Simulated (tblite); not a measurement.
# Run report: C7H13O (charge −1), geometry relaxation

- system: C7H13O, charge −1
- method: GFN2-xTB geometry optimisation, gas phase (tblite 0.8.0)

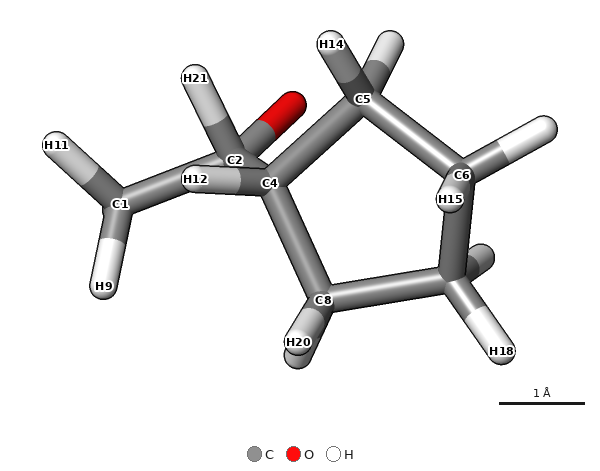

**Figure 1.** The starting structure (stick view, seen at a tilt; atoms are numbered from 1 in the order of the input). Bond lengths as drawn: C–C 1.52 to 1.57 Å, C–H 1.07 to 1.13 Å and C–O 1.24 Å.

## Input
```
{"job": {"kind": "relax", "xc": "GFN2-xTB", "basis": "xTB"}, "charge": -1, "multiplicity": 1}
C      2.735900     0.302800    -0.384300
C      1.520300    -0.360000     0.232500
O      1.600700    -1.528900     0.623200
C      0.270200     0.488300     0.367300
C     -0.715500    -0.059200     1.460100
C     -2.055700    -0.274300     0.714200
C     -1.623200    -0.581000    -0.719500
C     -0.491900     0.427100    -0.956100
H      2.430800     0.991700    -1.183500
H      3.422800    -0.438900    -0.749500
H      3.214200     0.908900     0.389000
H      0.578000     1.504000     0.588100
H     -0.339700    -1.013100     1.843500
H     -0.792900     0.625000     2.298000
H     -2.656400     0.668100     0.736200
H     -2.662500    -1.062200     1.203500
H     -1.225600    -1.608200    -0.763100
H     -2.445600    -0.518200    -1.444100
H      0.132500     0.157200    -1.810300
H     -0.920700     1.413700    -1.168900
H      1.831200    -0.006000     1.259800
```

The first line tells a small driver script what to run in tblite; the rest is the geometry in Å.

Launch command:
```bash
OMP_NUM_THREADS=1 python <driver script> task.json out
```

## The program's output
```
step      E/eV     max force
  0    -700.79018    9.754
  1    -702.15919    4.814
  2    -702.69291    2.685
  3    -703.08966    1.456
  4    -703.18357    1.134
  5    -703.29503    1.001
  6    -703.35082    0.546
  7    -703.38266    0.465
  8    -703.41125    0.477
  9    -703.43461    0.442
 10    -703.44952    0.263
 11    -703.45743    0.185
 12    -703.46378    0.238
 13    -703.46917    0.219
 14    -703.47367    0.180
 15    -703.47830    0.150
 16    -703.48335    0.193
 17    -703.48941    0.243
 18    -703.49657    0.238
 19    -703.50408    0.250
 20    -703.51068    0.186
 21    -703.51574    0.171
 22    -703.51922    0.105
 23    -703.52153    0.105
 24    -703.52339    0.121
 25    -703.52512    0.122
 26    -703.52673    0.097
 27    -703.52817    0.096
 28    -703.52943    0.075
 29    -703.53060    0.084
 30    -703.53175    0.090
 31    -703.53302    0.087
 32    -703.53461    0.097
 33    -703.53659    0.104
 34    -703.53883    0.106
 35    -703.54107    0.124
 36    -703.54321    0.129
 37    -703.54533    0.104
 38    -703.54752    0.104
 39    -703.54964    0.136
 40    -703.55146    0.122
 41    -703.55291    0.077
 42    -703.55409    0.068
 43    -703.55512    0.065
 44    -703.55617    0.087
 45    -703.55736    0.100
 46    -703.55877    0.112
 47    -703.56071    0.106
 48    -703.56342    0.100
 49    -703.56529    0.109
 50    -703.56677    0.102
 51    -703.56846    0.099
 52    -703.57016    0.100
 53    -703.57208    0.103
 54    -703.57354    0.074
 55    -703.57477    0.072
 56    -703.57568    0.065
 57    -703.57716    0.074
 58    -703.57834    0.065
 59    -703.57924    0.061
 60    -703.57975    0.042
 61    -703.58010    0.039
 62    -703.58038    0.031
 63    -703.58060    0.033
 64    -703.58076    0.029
 65    -703.58088    0.027
 66    -703.58102    0.022
 67    -703.58114    0.027
 68    -703.58127    0.026
 69    -703.58139    0.024
 70    -703.58150    0.023
 71    -703.58162    0.028
 72    -703.58175    0.026
 73    -703.58189    0.025
 74    -703.58203    0.037
 75    -703.58218    0.042
 76    -703.58233    0.037
 77    -703.58250    0.029
 78    -703.58271    0.035
 79    -703.58296    0.040
 80    -703.58322    0.035
 81    -703.58343    0.032
 82    -703.58364    0.035
 83    -703.58389    0.045
 84    -703.58423    0.048
 85    -703.58461    0.040
 86    -703.58495    0.046
 87    -703.58528    0.049
 88    -703.58564    0.055
 89    -703.58607    0.053
 90    -703.58651    0.043
 91    -703.58693    0.044
 92    -703.58720    0.077
 93    -703.58787    0.085
 94    -703.58856    0.064
 95    -703.58999    0.056
 96    -703.59050    0.058
 97    -703.59150    0.065
 98    -703.59191    0.083
 99    -703.59281    0.077
100    -703.59352    0.061
101    -703.59456    0.054
102    -703.59529    0.063
103    -703.59624    0.074
104    -703.59727    0.080
105    -703.59845    0.068
106    -703.59909    0.104
107    -703.59997    0.089
108    -703.60048    0.046
109    -703.60098    0.040
110    -703.60126    0.043
111    -703.60154    0.029
112    -703.60172    0.045
113    -703.60190    0.029
114    -703.60212    0.032
115    -703.60238    0.029
116    -703.60262    0.037
117    -703.60284    0.037
118    -703.60308    0.033
119    -703.60335    0.031
120    -703.60364    0.036
121    -703.60396    0.042
122    -703.60434    0.055
123    -703.60483    0.055
124    -703.60540    0.061
125    -703.60605    0.062
126    -703.60674    0.072
127    -703.60759    0.060
128    -703.60855    0.067
129    -703.60990    0.077
130    -703.61142    0.112
131    -703.61411    0.137
132    -703.61542    0.232
133    -703.62077    0.121
134    -703.62348    0.117
135    -703.62632    0.121
136    -703.62766    0.120
137    -703.63016    0.086
138    -703.63259    0.085
139    -703.63168    0.172
140    -703.63380    0.064
141    -703.63427    0.040
142    -703.63486    0.035
143    -703.63504    0.031
144    -703.63517    0.023
145    -703.63526    0.016
146    -703.63530    0.015
147    -703.63533    0.011
148    -703.63535    0.009
```

## Trajectory as extended XYZ (Å, eV, eV/Å), 5 of the 149 frames kept, from step=0 to step=148
```
21
Properties=species:S:1:pos:R:3:forces:R:3 step=0 energy=-700.79018
C     2.7359    0.3028   -0.3843    0.2790   1.5260  -2.0790
C     1.5203   -0.3600    0.2325    1.8590   4.1450   5.5780
O     1.6007   -1.5289    0.6232   -1.2510  -9.4460  -2.0830
C     0.2702    0.4883    0.3673   -1.8990  -0.3620  -1.5200
C    -0.7155   -0.0592    1.4601    0.1140   0.0570  -1.0530
C    -2.0557   -0.2743    0.7142   -0.0340   0.3720   0.5280
C    -1.6232   -0.5810   -0.7195    0.0770  -0.3580   0.1640
C    -0.4919    0.4271   -0.9561   -1.1740   0.3070  -0.3400
H     2.4308    0.9917   -1.1835    0.3210  -0.0340  -0.3850
H     3.4228   -0.4389   -0.7495    0.2450  -0.2170  -0.2360
H     3.2142    0.9089    0.3890    0.3320   0.0020  -0.5060
H     0.5780    1.5040    0.5881   -0.0280   0.3480  -0.0080
H    -0.3397   -1.0131    1.8435    0.1830   0.0360  -0.3200
H    -0.7929    0.6250    2.2980   -0.1230   0.1860   0.0910
H    -2.6564    0.6681    0.7362    0.3250  -0.5000  -0.0530
H    -2.6625   -1.0622    1.2035    0.2460   0.2560  -0.3860
H    -1.2256   -1.6082   -0.7631    0.0280   0.3820   0.0790
H    -2.4456   -0.5182   -1.4441    0.0650   0.1470   0.0610
H     0.1325    0.1572   -1.8103    0.0640  -0.0880   0.1760
H    -0.9207    1.4137   -1.1689   -0.2360   0.0860  -0.2120
H     1.8312   -0.0060    1.2598    0.6070   3.1540   2.5040
21
Properties=species:S:1:pos:R:3:forces:R:3 step=37 energy=-703.54533
C     2.6643    0.3862   -0.4058    0.0380   0.0360  -0.0420
C     1.5941   -0.3849    0.4728    0.0440   0.0320  -0.0320
O     1.4136   -1.6283    0.1485   -0.0420  -0.0210   0.0050
C     0.2657    0.5052    0.4441    0.0440  -0.0090   0.0080
C    -0.7481   -0.0408    1.4649    0.0100   0.0160   0.0170
C    -2.0642   -0.2026    0.7079   -0.0290   0.0080   0.0150
C    -1.5751   -0.5799   -0.6794    0.0350  -0.0240  -0.0180
C    -0.4296    0.3935   -0.9227    0.0430   0.0160   0.0420
H     2.2082    0.7946   -1.3070    0.0390   0.0220   0.0040
H     3.4348   -0.3191   -0.7142   -0.0010  -0.0080   0.0760
H     3.1351    1.1988    0.1539   -0.0620   0.0120  -0.0330
H     0.5258    1.5475    0.6708    0.0190  -0.0080  -0.0260
H    -0.3895   -1.0197    1.7905   -0.0120  -0.0420  -0.0780
H    -0.8515    0.5935    2.3480    0.0190   0.0760   0.0210
H    -2.6153    0.7423    0.6710    0.0080   0.0800   0.0180
H    -2.7217   -0.9556    1.1469   -0.0090  -0.0560   0.0480
H    -1.1365   -1.5743   -0.6239    0.0050  -0.0830  -0.0620
H    -2.3493   -0.5509   -1.4507   -0.0340   0.0160  -0.0100
H     0.2536   -0.0061   -1.6712   -0.0110   0.0140   0.0110
H    -0.7962    1.3709   -1.2632   -0.0450  -0.0370   0.0060
H     1.9890   -0.2333    1.5548   -0.0590  -0.0390   0.0290
21
Properties=species:S:1:pos:R:3:forces:R:3 step=74 energy=-703.58203
C     2.6990    0.4143   -0.3631    0.0080  -0.0030   0.0010
C     1.5971   -0.4140    0.4089    0.0090  -0.0010   0.0100
O     1.4230   -1.6284   -0.0161   -0.0030   0.0100   0.0090
C     0.2743    0.4835    0.4088   -0.0070  -0.0040   0.0190
C    -0.7177   -0.0503    1.4556   -0.0160  -0.0160   0.0050
C    -2.0618   -0.1760    0.7413    0.0030  -0.0140  -0.0090
C    -1.6247   -0.5697   -0.6631   -0.0040   0.0090  -0.0030
C    -0.4574    0.3730   -0.9366    0.0020   0.0030   0.0040
H     2.4036    0.5746   -1.3990   -0.0210  -0.0010   0.0040
H     3.6259   -0.1573   -0.3606    0.0000   0.0030   0.0050
H     2.8779    1.3818    0.1125   -0.0070  -0.0010  -0.0110
H     0.5435    1.5253    0.6251    0.0060  -0.0010  -0.0110
H    -0.3780   -1.0466    1.7464    0.0000  -0.0070   0.0020
H    -0.7716    0.5768    2.3502    0.0100   0.0000  -0.0130
H    -2.5866    0.7870    0.7192    0.0320  -0.0160   0.0080
H    -2.7221   -0.9135    1.2065    0.0050   0.0120   0.0030
H    -1.2283   -1.5852   -0.6396   -0.0150   0.0150  -0.0070
H    -2.4252   -0.4993   -1.4064    0.0050   0.0010  -0.0030
H     0.2055   -0.0415   -1.6944    0.0020  -0.0080   0.0010
H    -0.8210    1.3513   -1.2740    0.0000   0.0070  -0.0100
H     1.9517   -0.3490    1.5145   -0.0090   0.0120  -0.0020
21
Properties=species:S:1:pos:R:3:forces:R:3 step=111 energy=-703.60154
C     2.6694    0.4664   -0.4173    0.0030  -0.0110   0.0230
C     1.6853   -0.3075    0.5404   -0.0020  -0.0120   0.0010
O     1.6307   -1.5910    0.3461    0.0020   0.0010  -0.0050
C     0.2697    0.4260    0.4469    0.0000  -0.0050   0.0050
C    -0.6997   -0.2472    1.4185   -0.0030  -0.0050   0.0120
C    -2.0688   -0.1426    0.7587    0.0000   0.0050   0.0030
C    -1.7384   -0.4286   -0.7014   -0.0040   0.0030   0.0010
C    -0.3883    0.2618   -0.9329    0.0100  -0.0140  -0.0120
H     2.4023    0.2774   -1.4557    0.0010   0.0280   0.0060
H     3.6781    0.0880   -0.2552   -0.0030   0.0260  -0.0070
H     2.6554    1.5427   -0.2296    0.0020  -0.0090   0.0010
H     0.3912    1.4892    0.6941    0.0040   0.0070  -0.0140
H    -0.3849   -1.2940    1.4732   -0.0110  -0.0030   0.0050
H    -0.6709    0.1893    2.4189    0.0030   0.0050   0.0070
H    -2.4661    0.8728    0.8671   -0.0010  -0.0030   0.0030
H    -2.8027   -0.8433    1.1680    0.0120   0.0130   0.0150
H    -1.6158   -1.5047   -0.8277   -0.0170   0.0020  -0.0130
H    -2.5124   -0.0800   -1.3921   -0.0140  -0.0080  -0.0030
H     0.2457   -0.3612   -1.5612    0.0100  -0.0190  -0.0190
H    -0.5242    1.2303   -1.4245    0.0130   0.0040  -0.0010
H     2.0514   -0.0070    1.6018   -0.0050  -0.0060  -0.0090
21
Properties=species:S:1:pos:R:3:forces:R:3 step=148 energy=-703.63535
C     2.6774    0.6518   -0.3556   -0.0070   0.0020   0.0020
C     1.7426   -0.2650    0.5234   -0.0040  -0.0020   0.0010
O     1.8115   -1.5355    0.2515   -0.0010   0.0040  -0.0020
C     0.2727    0.3379    0.3891   -0.0010  -0.0050   0.0010
C    -0.6710   -0.3152    1.3925    0.0020  -0.0020   0.0030
C    -2.0604   -0.1119    0.7964    0.0030   0.0000   0.0040
C    -1.8493   -0.2930   -0.7120    0.0060   0.0020  -0.0030
C    -0.3461   -0.0574   -0.9510    0.0040  -0.0010  -0.0010
H     2.4029    0.5543   -1.4045    0.0070   0.0000   0.0060
H     3.7082    0.3203   -0.2391   -0.0030  -0.0020  -0.0020
H     2.6068    1.7012   -0.0592   -0.0030  -0.0020  -0.0020
H     0.2861    1.4276    0.5275   -0.0010  -0.0020  -0.0040
H    -0.4122   -1.3759    1.4194   -0.0010  -0.0010   0.0000
H    -0.5786    0.0981    2.3991    0.0020   0.0020  -0.0020
H    -2.4043    0.9059    1.0078   -0.0010   0.0040   0.0010
H    -2.8035   -0.8056    1.1994   -0.0030  -0.0050   0.0010
H    -2.1322   -1.3033   -1.0151   -0.0010   0.0010   0.0030
H    -2.4672    0.4057   -1.2844    0.0030   0.0040  -0.0030
H     0.1517   -0.9915   -1.2294    0.0010   0.0040  -0.0040
H    -0.1678    0.6871   -1.7292   -0.0030  -0.0040   0.0000
H     2.0398    0.0012    1.6094    0.0040   0.0020   0.0010
```

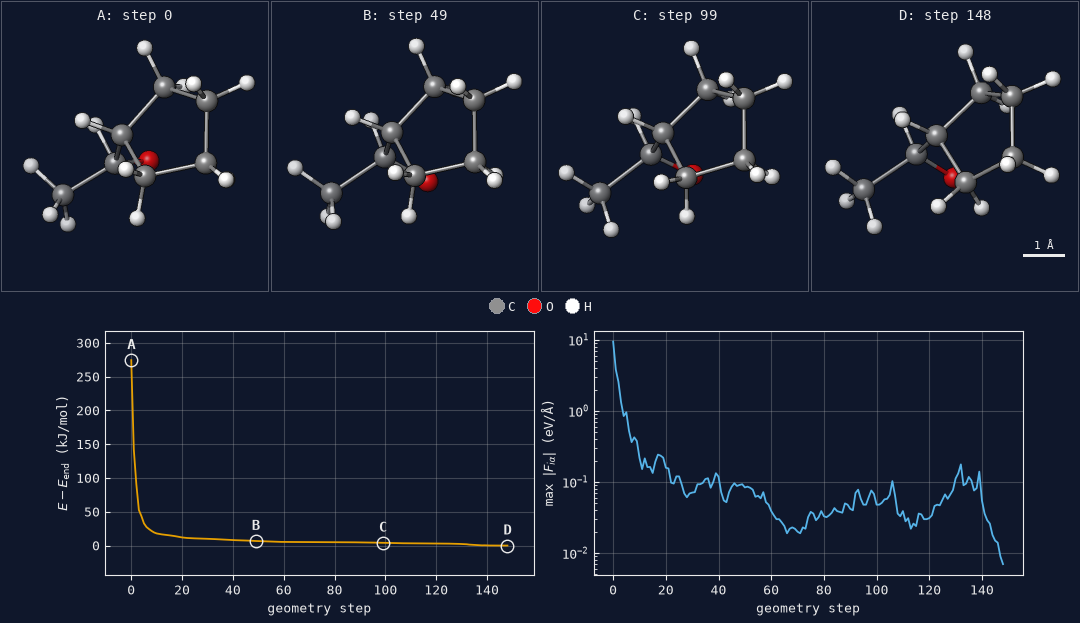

**Figure 2.** Frames of the relaxation (ball-and-stick view, seen at a tilt) above the curves, on which the letters mark them (steps are counted from 0).

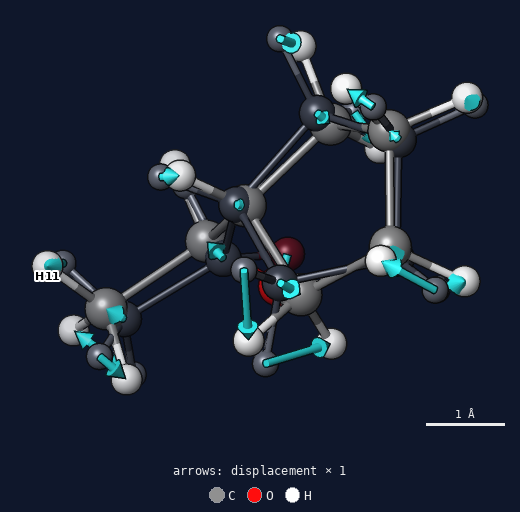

**Figure 3.** Start (faint) and end (solid) with the displacements as teal arrows, at true length (ball-and-stick view, seen at a tilt). The two geometries are laid on each other by the best rigid fit. After 148 geometry steps the energy has fallen by 274.5 kJ/mol. The largest force component goes from 9.4 to 0.007 eV/Å. The largest move after the best rigid fit is that of H19, 1.28 Å. Largest moves by element: H 1.28 Å, C 0.50 Å, O 0.43 Å. Among the contacts that change: C2–C4 1.517 → 1.594 Å, C2–O3 1.235 → 1.301 Å, C1–C2 1.516 → 1.577 Å, C4–C5 1.570 → 1.524 Å. Among the angles that change: O3–C2–H21 89.5° → 114.0°, C4–C2–H21 88.3° → 103.2°, C1–C2–H21 90.7° → 103.7°. (Atoms are counted from 1 in the order of the input.)

## Results in brief

- outcome: converged
- total energy: −703.6354 eV
- hardware: 1 CPU thread, shared host
- wall time: 1.7 s
- peak memory: 0.45 GiB

Hardware used: one thread of Arm Neoverse V1. The machine was shared with other jobs.
